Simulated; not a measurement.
# Ge2Bi: one candidate structure, part 3 of 4

Aim: relax Ge2Bi from this start, CaCl2 type (Pnnm, No. 58), and see where it ends.

DFT PBE, scalar-relativistic, plane waves, PAW.

## (4) Relaxing cell and atoms

File input.yaml:

```yaml
crystal:
  lattice:
    - [5.7153927368, 0.0, 0.0]
    - [0.0, 7.0716302604, 0.0]
    - [0.0, 0.0, 4.288872552]
  atoms:
    - { symbol: Ge, position: [0.3260274439, 0.8930471984, 0.5] }
    - { symbol: Ge, position: [0.8260274439, 0.6069528016, 0.0] }
    - { symbol: Ge, position: [0.6739725561, 0.1069528016, 0.5] }
    - { symbol: Ge, position: [0.1739725561, 0.3930471984, 0.0] }
    - { symbol: Bi, position: [0.5, 0.5, 0.5] }
    - { symbol: Bi, position: [0.0, 0.0, 0.0] }
basis:
  ecutwfc: 420
kpoints:
  mp_grid: { grid: [8, 6, 10] }
hamiltonian:
  xc: pbe
scf:
  occupations: { method: gaussian, width: 0.1 }
output:
  forces: true
  stress: true
  eigenvalues: true
relax:
  adjacent_minimum: "off"
  f_tol: 0.01
  max_steps: 80
  cell: { stress_tol: 0.05 }
```

Command:

```bash
$ dft run input.yaml --threads 1 --pin off --max-ram 2560MiB --backend cpu --events-out ev --progress --plain --runs-dir out
```

Standard output:

```text
Warning: RAYON_NUM_THREADS=1 ignored (pool sized by the plan → 1); use --threads N
Engine: dft, aarch64-unknown-linux-gnu
Pseudopotentials: kind: paw
Pseudopotential: Ge, paw, valence charge 14, recommended cutoff 420 eV (normal), Ge.paw
Pseudopotential: Bi, paw, valence charge 15, recommended cutoff 420 eV (normal), Bi.paw
Functional definition: PBE
  parameter kappa = 0.804
  parameter beta = 0.06672455060314922
  exchange = pbe_x(kappa = kappa, mu = beta*pi^2/3)
  correlation = pbe_c(beta = beta)
Crystal: 6 atoms, lattice volume = 173.344 Å³
Basis set: ecut = 420 eV, 3399 PW (Γ), exchange–correlation on 80×96×60 points (8 copies of the dense FFT grid, shifted against one another)
Bands: 52, of which v1, the nominal top of the filled ones, is band 43 counted from 1 (42 counted from 0)
Symmetry: 8 space group operations
Space group: Pnnm (ITA 58), of the structure as read, at distance tolerance 5.6e-5 Å
k-points: 120 of 480
Non-local potential: Ge, projectors of the file, l = 0: 2, l = 1: 2, l = 2: 3, l = 3: 1
Non-local potential: Bi, projectors of the file, l = 0: 2, l = 1: 2, l = 2: 2, l = 3: 2
PAW form: soft (Blöchl's): semilocal exchange-correlation on the pseudo side does not see the compensation charge
PAW one-centre angular grid: Ge, 590 points (default); XC on 64 Gauss nodes
PAW one-centre angular grid: Bi, 590 points (default); XC on 64 Gauss nodes
Initial density: superposition of atomic densities (neutral atoms: chi_scale 0, normalization atom), corrected by the library's trained network
Initial wavefunctions: pseudopotential atomic-orbital guess
Functional: x = pbe(κ = 0.804, μ = 0.2195149727645171), c = pbe(β = 0.06672455060314922)
SCF iter   1: F=—  HF=-41970.716418 eV  |F-HF|=—  |Δ(HF+E_count)|=         —  Δρ=1.15e-3  dr2=3.21e-3  ethr=1.77e-3  ⟨swp⟩=6.5  Hψ=22960  notcnv=0  defer=8
preconditioner: auto → LDOS  [metal: Δε(μ)=0.001 eV  Ē_g=21.021 eV  σ=0.100 eV  W_gap=0.01  n_scr=42 (ndim 8)  ℏωp=26.2 eV  f_vac=0.025  D(μ)=4.62/eV (n_scr^D=32)  β→1.0]
SCF iter   2: F=—  HF=-41970.713801 eV  |F-HF|=—  |Δ(HF+E_count)|=   2.62e-3  Δρ=7.21e-4  dr2=1.10e-3  ethr=3.74e-6  ⟨swp⟩=2.0  Hψ=12408  notcnv=0  defer=13
SCF iter   3: F=—  HF=-41970.713519 eV  |F-HF|=—  |Δ(HF+E_count)|=   2.82e-4  Δρ=1.51e-4  dr2=6.43e-5  ethr=1.28e-6  ⟨swp⟩=2.0  Hψ=11073  notcnv=0  defer=13
SCF iter   4: F=—  HF=-41970.713625 eV  |F-HF|=—  |Δ(HF+E_count)|=   1.07e-4  Δρ=5.16e-5  dr2=6.17e-6  ethr=7.48e-8  ⟨swp⟩=3.0  Hψ=11391  notcnv=0  defer=13
SCF iter   5: F=—  HF=-41970.713625 eV  |F-HF|=—  |Δ(HF+E_count)|=   5.78e-7  Δρ=2.48e-5  dr2=7.22e-7  ethr=7.17e-9  ⟨swp⟩=2.0  Hψ=11065  notcnv=0  defer=13
SCF iter   6: F=-41970.713625 eV  HF=-41970.713625 eV  |F-HF|=3.63e-8  |Δ(HF+E_count)|=   3.39e-7  Δρ=5.91e-6  dr2=6.79e-8  ethr=1.16e-10  ⟨swp⟩=9.4  Hψ=28327  notcnv=0
SCF 1 converged in 6 iterations: F = -41970.713625 eV  dr2 = 6.79e-8
relax step   1: F+E_penalty+E_count = -41970.71362450 eV  Δ(F+E_penalty+E_count) = +0.000e0 eV  max|allowed force component| = 1.170e-1 eV/Å  Δτ_max = 0.0000 Å  P = +0.276 GPa  Ω = 173.344 Å³  (6 SCF iters, dr2 threshold 1.00e-7 eV, accepted)
Crystal: 6 atoms, lattice volume = 175.054 Å³
Initial density: handed on by an earlier stage of this run
Initial wavefunctions: those handed on with the density
iter 1 solved again at ethr=1.75e-6 eV; its pass at ethr=3.10e-3 eV (dr2=1.51e-3 eV) is discarded
SCF iter   1: F=—  HF=-41970.723682 eV  |F-HF|=—  |Δ(HF+E_count)|=         —  Δρ=1.23e-3  dr2=1.49e-3  ethr=1.75e-6  ⟨swp⟩=2.0  Hψ=30888  notcnv=0
preconditioner: auto → LDOS  [metal: Δε(μ)=0.008 eV  Ē_g=20.993 eV  σ=0.100 eV  W_gap=0.05  n_scr=42 (ndim 8)  ℏωp=26.0 eV  f_vac=0.022  D(μ)=4.37/eV (n_scr^D=32)  β→1.0]
SCF iter   2: F=—  HF=-41970.723656 eV  |F-HF|=—  |Δ(HF+E_count)|=   2.63e-5  Δρ=2.63e-4  dr2=1.10e-4  ethr=1.73e-6  ⟨swp⟩=3.0  Hψ=11037  notcnv=0
SCF iter   3: F=—  HF=-41970.723674 eV  |F-HF|=—  |Δ(HF+E_count)|=   1.85e-5  Δρ=1.08e-4  dr2=2.83e-5  ethr=1.28e-7  ⟨swp⟩=2.0  Hψ=11438  notcnv=0
SCF iter   4: F=—  HF=-41970.723669 eV  |F-HF|=—  |Δ(HF+E_count)|=   5.42e-6  Δρ=3.19e-5  dr2=2.11e-6  ethr=3.30e-8  ⟨swp⟩=3.0  Hψ=11806  notcnv=0
SCF iter   5: F=-41970.723669 eV  HF=-41970.723669 eV  |F-HF|=3.21e-7  |Δ(HF+E_count)|=   9.15e-8  Δρ=1.27e-5  dr2=1.79e-7  ethr=6.98e-10  ⟨swp⟩=6.8  Hψ=26703  notcnv=0
SCF 2 converged in 5 iterations: F = -41970.723669 eV  dr2 = 1.79e-7
relax step   2: F+E_penalty+E_count = -41970.72366857 eV  Δ(F+E_penalty+E_count) = -1.004e-2 eV  max|allowed force component| = 4.812e-2 eV/Å  Δτ_max = 0.0455 Å  P = -0.328 GPa  Ω = 175.054 Å³  energy of the carried Pulay correction = -2.743e-4 eV  (5 SCF iters, dr2 threshold 6.00e-7 eV, accepted)
Crystal: 6 atoms, lattice volume = 173.689 Å³
Basis set: ecut = 420 eV, 3379 PW (Γ), exchange–correlation on 80×96×60 points (8 copies of the dense FFT grid, shifted against one another)
iter 1 solved again at ethr=1.77e-7 eV; its pass at ethr=3.10e-3 eV (dr2=1.52e-4 eV) is discarded
SCF iter   1: F=—  HF=-41970.729887 eV  |F-HF|=—  |Δ(HF+E_count)|=         —  Δρ=2.99e-4  dr2=1.42e-4  ethr=1.77e-7  ⟨swp⟩=2.9  Hψ=31376  notcnv=0
preconditioner: auto → LDOS  [metal: Δε(μ)=0.005 eV  Ē_g=21.014 eV  σ=0.100 eV  W_gap=0.03  n_scr=42 (ndim 8)  ℏωp=26.1 eV  f_vac=0.015  D(μ)=4.37/eV (n_scr^D=32)  β→1.0]
SCF iter   2: F=—  HF=-41970.729861 eV  |F-HF|=—  |Δ(HF+E_count)|=   2.61e-5  Δρ=7.82e-5  dr2=1.11e-5  ethr=1.65e-7  ⟨swp⟩=3.0  Hψ=11607  notcnv=0
SCF iter   3: F=—  HF=-41970.729862 eV  |F-HF|=—  |Δ(HF+E_count)|=   4.45e-7  Δρ=3.66e-5  dr2=3.42e-6  ethr=1.29e-8  ⟨swp⟩=2.0  Hψ=11425  notcnv=0
SCF iter   4: F=-41970.729861 eV  HF=-41970.729861 eV  |F-HF|=1.01e-7  |Δ(HF+E_count)|=   8.33e-7  Δρ=1.17e-5  dr2=2.65e-7  ethr=6.98e-10  ⟨swp⟩=4.5  Hψ=27315  notcnv=0
SCF 3 converged in 4 iterations: F = -41970.729861 eV  dr2 = 2.65e-7
relax step   3: F+E_penalty+E_count = -41970.72986071 eV  Δ(F+E_penalty+E_count) = -6.192e-3 eV  max|allowed force component| = 1.608e-2 eV/Å  Δτ_max = 0.0058 Å  P = -0.070 GPa  Ω = 173.689 Å³  energy of the carried Pulay correction = -5.550e-5 eV  (4 SCF iters, dr2 threshold 6.00e-7 eV, accepted)
Crystal: 6 atoms, lattice volume = 172.995 Å³
Basis set: ecut = 420 eV, 3345 PW (Γ), exchange–correlation on 80×96×60 points (8 copies of the dense FFT grid, shifted against one another)
iter 1 solved again at ethr=4.04e-7 eV; its pass at ethr=3.10e-3 eV (dr2=3.47e-4 eV) is discarded
SCF iter   1: F=—  HF=-41970.731829 eV  |F-HF|=—  |Δ(HF+E_count)|=         —  Δρ=5.72e-4  dr2=3.27e-4  ethr=4.04e-7  ⟨swp⟩=2.1  Hψ=32016  notcnv=0
preconditioner: auto → LDOS  [metal: Δε(μ)=0.009 eV  Ē_g=21.018 eV  σ=0.100 eV  W_gap=0.05  n_scr=42 (ndim 8)  ℏωp=26.2 eV  f_vac=0.012  D(μ)=4.47/eV (n_scr^D=32)  β→1.0]
SCF iter   2: F=—  HF=-41970.731862 eV  |F-HF|=—  |Δ(HF+E_count)|=   3.29e-5  Δρ=1.26e-4  dr2=2.54e-5  ethr=3.80e-7  ⟨swp⟩=2.0  Hψ=11165  notcnv=0
SCF iter   3: F=—  HF=-41970.731826 eV  |F-HF|=—  |Δ(HF+E_count)|=   3.57e-5  Δρ=4.83e-5  dr2=5.01e-6  ethr=2.95e-8  ⟨swp⟩=2.0  Hψ=11441  notcnv=0
SCF iter   4: F=—  HF=-41970.731826 eV  |F-HF|=—  |Δ(HF+E_count)|=   4.82e-7  Δρ=1.39e-5  dr2=3.32e-7  ethr=5.83e-9  ⟨swp⟩=3.0  Hψ=11788  notcnv=0
SCF iter   5: F=-41970.731826 eV  HF=-41970.731826 eV  |F-HF|=3.04e-8  |Δ(HF+E_count)|=   2.49e-8  Δρ=3.87e-6  dr2=2.16e-8  ethr=2.32e-10  ⟨swp⟩=5.8  Hψ=21166  notcnv=0
SCF 4 converged in 5 iterations: F = -41970.731826 eV  dr2 = 2.16e-8
relax step   4: F+E_penalty+E_count = -41970.73182553 eV  Δ(F+E_penalty+E_count) = -1.965e-3 eV  max|allowed force component| = 2.207e-2 eV/Å  Δτ_max = 0.0172 Å  P = -0.017 GPa  Ω = 172.995 Å³  energy of the carried Pulay correction = +5.638e-5 eV  (5 SCF iters, dr2 threshold 1.99e-7 eV, accepted)
Crystal: 6 atoms, lattice volume = 172.810 Å³
iter 1 solved again at ethr=1.92e-7 eV; its pass at ethr=3.10e-3 eV (dr2=1.66e-4 eV) is discarded
SCF iter   1: F=—  HF=-41970.732490 eV  |F-HF|=—  |Δ(HF+E_count)|=         —  Δρ=2.82e-4  dr2=1.03e-4  ethr=1.92e-7  ⟨swp⟩=2.9  Hψ=29892  notcnv=0
preconditioner: auto → LDOS  [metal: Δε(μ)=0.005 eV  Ē_g=21.021 eV  σ=0.100 eV  W_gap=0.03  n_scr=42 (ndim 8)  ℏωp=26.2 eV  f_vac=0.011  D(μ)=4.50/eV (n_scr^D=32)  β→1.0]
SCF iter   2: F=—  HF=-41970.732497 eV  |F-HF|=—  |Δ(HF+E_count)|=   6.78e-6  Δρ=4.51e-5  dr2=3.18e-6  ethr=1.19e-7  ⟨swp⟩=2.0  Hψ=7580  notcnv=0
SCF iter   3: F=—  HF=-41970.732460 eV  |F-HF|=—  |Δ(HF+E_count)|=   3.72e-5  Δρ=1.59e-5  dr2=5.18e-7  ethr=3.70e-9  ⟨swp⟩=2.0  Hψ=11461  notcnv=0
SCF iter   4: F=—  HF=-41970.732460 eV  |F-HF|=—  |Δ(HF+E_count)|=   3.47e-8  Δρ=6.71e-6  dr2=5.65e-8  ethr=6.02e-10  ⟨swp⟩=2.0  Hψ=11423  notcnv=0
SCF iter   5: F=-41970.732460 eV  HF=-41970.732460 eV  |F-HF|=3.86e-9  |Δ(HF+E_count)|=   2.22e-8  Δρ=1.86e-6  dr2=8.34e-9  ethr=3.54e-11  ⟨swp⟩=5.3  Hψ=24510  notcnv=0
SCF 5 converged in 5 iterations: F = -41970.732460 eV  dr2 = 8.34e-9
relax step   5: F+E_penalty+E_count = -41970.73245954 eV  Δ(F+E_penalty+E_count) = -6.340e-4 eV  max|allowed force component| = 5.205e-3 eV/Å  Δτ_max = 0.0053 Å  P = +0.006 GPa  Ω = 172.810 Å³  energy of the carried Pulay correction = +8.622e-5 eV  (5 SCF iters, dr2 threshold 3.04e-8 eV, accepted)
Basis set: ecut = 420 eV, 3345 PW (Γ), exchange–correlation on 80×100×60 points (8 copies of the dense FFT grid, shifted against one another)
Initial wavefunctions: pseudopotential atomic-orbital guess (no wavefunctions were taken with the density)
iter 1 solved again at ethr=1.23e-7 eV; its pass at ethr=3.10e-3 eV (dr2=1.06e-4 eV) is discarded
SCF iter   1: F=—  HF=-41970.726082 eV  |F-HF|=—  |Δ(HF+E_count)|=         —  Δρ=4.68e-4  dr2=9.23e-6  ethr=1.23e-7  ⟨swp⟩=3.2  Hψ=38445  notcnv=0
preconditioner: auto → LDOS  [metal: Δε(μ)=0.005 eV  Ē_g=21.021 eV  σ=0.100 eV  W_gap=0.03  n_scr=42 (ndim 8)  ℏωp=26.2 eV  f_vac=0.012  D(μ)=4.50/eV (n_scr^D=32)  β→1.0]
SCF iter   2: F=—  HF=-41970.732388 eV  |F-HF|=—  |Δ(HF+E_count)|=   6.31e-3  Δρ=1.43e-5  dr2=6.86e-7  ethr=1.07e-8  ⟨swp⟩=2.0  Hψ=7914  notcnv=0
SCF iter   3: F=—  HF=-41970.732387 eV  |F-HF|=—  |Δ(HF+E_count)|=   1.34e-6  Δρ=1.05e-5  dr2=1.29e-7  ethr=7.98e-10  ⟨swp⟩=2.0  Hψ=11425  notcnv=0
SCF iter   4: F=—  HF=-41970.732386 eV  |F-HF|=—  |Δ(HF+E_count)|=   7.19e-8  Δρ=4.24e-6  dr2=4.50e-8  ethr=1.50e-10  ⟨swp⟩=2.0  Hψ=11415  notcnv=0
SCF iter   5: F=—  HF=-41970.732387 eV  |F-HF|=—  |Δ(HF+E_count)|=   1.00e-7  Δρ=1.72e-6  dr2=8.47e-9  ethr=5.23e-11  ⟨swp⟩=2.0  Hψ=11405  notcnv=0
SCF iter   6: F=—  HF=-41970.732387 eV  |F-HF|=—  |Δ(HF+E_count)|=   2.38e-9  Δρ=4.23e-7  dr2=3.82e-10  ethr=9.85e-12  ⟨swp⟩=3.0  Hψ=11722  notcnv=0
SCF iter   7: F=-41970.732387 eV  HF=-41970.732387 eV  |F-HF|=2.18e-11  |Δ(HF+E_count)|=  4.37e-11  Δρ=6.12e-8  dr2=7.60e-12  ethr=1.00e-12  ⟨swp⟩=5.2  Hψ=23957  notcnv=0
SCF 6 converged in 7 iterations: F = -41970.732387 eV  dr2 = 7.60e-12
relax step   6: F+E_penalty+E_count = -41970.73238658 eV  Δ(F+E_penalty+E_count) = +7.296e-5 eV  max|allowed force component| = 5.209e-3 eV/Å  Δτ_max = 0.0000 Å  P = +0.007 GPa  Ω = 172.810 Å³  stress off target by 1.85e-2 GPa  SCF on the basis re-selected at this cell (its energy is not comparable with the rows above)  (7 SCF iters)
basis re-selected at this cell: Δ(F+E_penalty+E_count) = +7.296e-5 eV, ΔP = +0.001 GPa vs the last step (what re-selecting the basis moved, of the pressure what is left beyond the Pulay correction that the steps carried, after the strain that the cell walked since its last selection, with what the two solves' SCF thresholds leave and, on support functions, any second-order correction that the steps lacked; it is no measure of the basis error at this ecutwfc). The dense FFT grid was sized anew with the basis: this SCF ran on 40×50×30 points, the steps before it on 40×48×30, so part of this shift can come from that change (see relax.cell in the input reference). This SCF's stress stands 1.85e-2 GPa from its target on what of the cell is left free (relax.cell.stress_tol is 5.00e-2 GPa) and its largest allowed force component is 5.21e-3 eV/Å (relax.f_tol is 1.00e-2 eV/Å): within both
SCF converged after 7 iterations
Free energy (F): -41970.732387 eV
Harris-Foulkes:  -41970.732387 eV  (|F-HF|=2.18e-11)
Internal energy: -41970.709895 eV  (E = F + TS)
E sigma→0 (E₀):  -41970.721141 eV
Entropy (-TS):   -0.022491 eV (-3.749 meV/atom)
Fermi energy:    8.076554 eV
--- Per-component energies (eV) ---
  E_band       = -876.525922
  E_kinetic    = 1042.321803
  E_local      = -13156.319822  (includes V_loc(G=0)·N_el)
  E_nonlocal   = 2782.182976
  E_hartree    = 5399.421719
  E_xc         = -600.806925
  E_vxc        = -541.142508  (∫ρ·V_xc dr)
  E_paw        = -29394.447346  (= ΣΔE_a)
  E_vpaw       = -1802.412475  (= ΣTr[D̂ρ^β])
  E_aug_tail   = 0.000423  (compensation charges beyond the density's cutoff)
  E_ewald      = -8043.062724
  E_smearing   = -0.022491  (= −TS)
  E_closure    = -0.000000  (closes the sum)
  Σ components = -41970.732387   (vs F -41970.732387, Δ=0.00e0)
--- Forces (eV/Å), atoms counted from 1 ---
  atom   1  Ge    -0.00520933    -0.00114379    -0.00000000
  atom   2  Ge    -0.00520933     0.00114379    -0.00000000
  atom   3  Ge     0.00520933     0.00114379     0.00000000
  atom   4  Ge     0.00520933    -0.00114379     0.00000000
  atom   5  Bi    -0.00000000     0.00000000     0.00000000
  atom   6  Bi     0.00000000    -0.00000000     0.00000000
  max |Σ_I F_I| component: 1.39e-17 eV/Å
--- Stress (GPa, compression-positive) ---
        0.013962      -0.000000      -0.000000
        0.000000       0.018485      -0.000000
       -0.000000      -0.000000      -0.010808
  P = ⅓ Tr σ = 0.0072 GPa (0.072 kbar)
--- Band table (eV; the first three rows and the last of 120) ---
  k-point 0: bands = ["-16.5204", "-16.5171", "-16.4804", "-16.4799", "-16.4757", "-16.4737", "-16.4671", "-16.4639", "-16.4613", "-16.4597", "-16.4552", "-16.4551", "-16.4541", "-16.4528", "-16.3835", "-16.3835", "-16.3825", "-16.3799", "-16.3183", "-16.3163", "-14.7268", "-14.7181", "-14.6882", "-14.6880", "-14.6877", "-14.6837", "-14.6829", "-14.6820", "-14.6809", "-14.6782", "-4.4162", "-3.2076", "-0.3512", "0.3623", "0.8992", "0.9761", "4.5659", "5.3240", "5.8821", "6.2744", "7.3164", "8.2820", "9.3529", "9.4403", "9.8200", "9.9748", "10.3828", "10.4459", "10.7035", "12.0161", "12.0783", "12.0805"]
  k-point 1: bands = ["-16.5201", "-16.5170", "-16.4797", "-16.4792", "-16.4752", "-16.4734", "-16.4674", "-16.4645", "-16.4611", "-16.4596", "-16.4553", "-16.4551", "-16.4543", "-16.4529", "-16.3834", "-16.3832", "-16.3825", "-16.3799", "-16.3184", "-16.3164", "-14.7253", "-14.7168", "-14.6896", "-14.6895", "-14.6875", "-14.6839", "-14.6836", "-14.6832", "-14.6796", "-14.6775", "-4.3466", "-3.1487", "-0.4164", "0.4272", "0.8977", "0.9593", "4.6485", "5.3080", "5.4003", "6.5991", "6.8140", "8.3319", "9.0153", "9.0351", "9.3570", "9.9610", "10.1591", "10.9179", "11.6826", "11.7483", "11.7879", "12.1259"]
  k-point 2: bands = ["-16.5195", "-16.5168", "-16.4779", "-16.4775", "-16.4742", "-16.4727", "-16.4684", "-16.4660", "-16.4606", "-16.4592", "-16.4556", "-16.4552", "-16.4547", "-16.4533", "-16.3830", "-16.3826", "-16.3823", "-16.3798", "-16.3185", "-16.3169", "-14.7213", "-14.7136", "-14.6943", "-14.6938", "-14.6870", "-14.6860", "-14.6858", "-14.6835", "-14.6761", "-14.6750", "-4.1418", "-2.9866", "-0.6112", "0.6142", "0.6500", "1.1244", "4.8459", "4.8923", "5.2339", "6.0776", "6.9267", "7.7431", "8.2305", "8.2317", "8.8808", "10.0142", "10.0920", "11.1426", "11.8721", "11.9601", "11.9972", "12.4269"]
  k-point 119: bands = ["-16.5182", "-16.5182", "-16.4768", "-16.4768", "-16.4676", "-16.4676", "-16.4659", "-16.4659", "-16.4620", "-16.4620", "-16.4561", "-16.4561", "-16.4557", "-16.4557", "-16.3829", "-16.3829", "-16.3791", "-16.3791", "-16.3169", "-16.3169", "-14.7097", "-14.7097", "-14.7086", "-14.7086", "-14.6906", "-14.6906", "-14.6847", "-14.6847", "-14.6654", "-14.6654", "-2.7662", "-2.7662", "-0.8939", "-0.8939", "0.9630", "0.9630", "4.0882", "4.0882", "5.9946", "5.9946", "6.0284", "6.0284", "8.1303", "8.1303", "9.3583", "9.3583", "11.5514", "11.5514", "11.6202", "11.6202", "12.3308", "12.3308"]
--- Relaxed structure (5 steps of the walk, 5 accepted, 1 SCFs on fresh bases) ---
  F+E_penalty+E_count = -41970.73238658 eV   max|allowed force component| = 5.209e-3 eV/Å   (the final SCF, on the basis selected at the relaxed cell)
  cell:  # Å, volume = 172.8101 Å³
    - [5.697227496889025, -1.1844995304566653e-33, 1.5398461395699215e-32]
    - [-1.465576052031166e-33, 7.2347762435405185, -1.958569975912572e-84]
    - [1.1851399271475028e-32, -1.1878529704673205e-84, 4.1925723907587535]
  atoms:
    - { symbol: Ge, position: [0.33467992137354624, 0.8868580853426494, 0.5] }
    - { symbol: Ge, position: [0.8346799213735462, 0.6131419146573508, 2.619441860629359e-34] }
    - { symbol: Ge, position: [0.6653200786264537, 0.11314191465735074, 0.5] }
    - { symbol: Ge, position: [0.16532007862645381, 0.3868580853426493, -9.954141589287668e-34] }
    - { symbol: Bi, position: [0.5, 0.5000000000000001, 0.5] }
    - { symbol: Bi, position: [-2.5293150676059076e-20, -6.132685859196375e-20, -7.483958041068327e-36] }
```

It took 5.9 min on 1 thread of Arm Neoverse V2, shared host; peak memory 0.92 GiB.

The steps of the relaxation:

```csv
step,E - E(step 1) (eV/cell),largest force component (eV/Å),pressure (GPa),volume (Å³)
1,0.0000,0.1170,0.28,173.34
2,-0.0100,0.0481,-0.33,175.05
3,-0.0162,0.0161,-0.07,173.69
4,-0.0182,0.0221,-0.02,172.99
5,-0.0188,0.0052,0.01,172.81
6,-0.0188,0.0052,0.01,172.81
```

Step 1 is the start. Step 6 repeats the geometry before it on a plane-wave basis chosen anew for that cell, so its energy need not be comparable with the rows above.

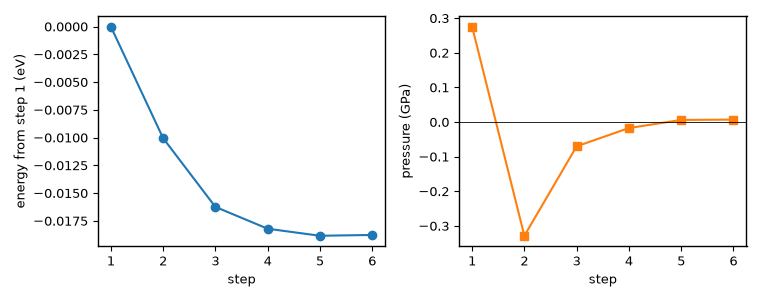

Energy and pressure along the relaxation.

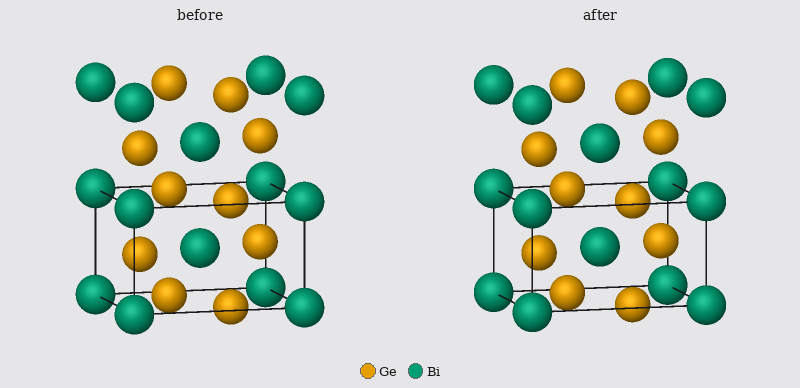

Before and after, at one scale.

|  | before | after | change |
| --- | --- | --- | --- |
| a (Å) | 5.715 | 5.697 | -0.3 % |
| b (Å) | 7.072 | 7.235 | +2.3 % |
| c (Å) | 4.289 | 4.193 | -2.2 % |
| volume (Å³/atom) | 28.89 | 28.80 | -0.3 % |
| shortest distance (Å) | 2.499 | 2.496 | -0.1 % |
| space group (0.01 Å) | Pnnm | Pnnm | same |

The run keeps the 8 symmetry operations of the start, so it could not have lowered the symmetry.

(Continued in part 4 of 4.)
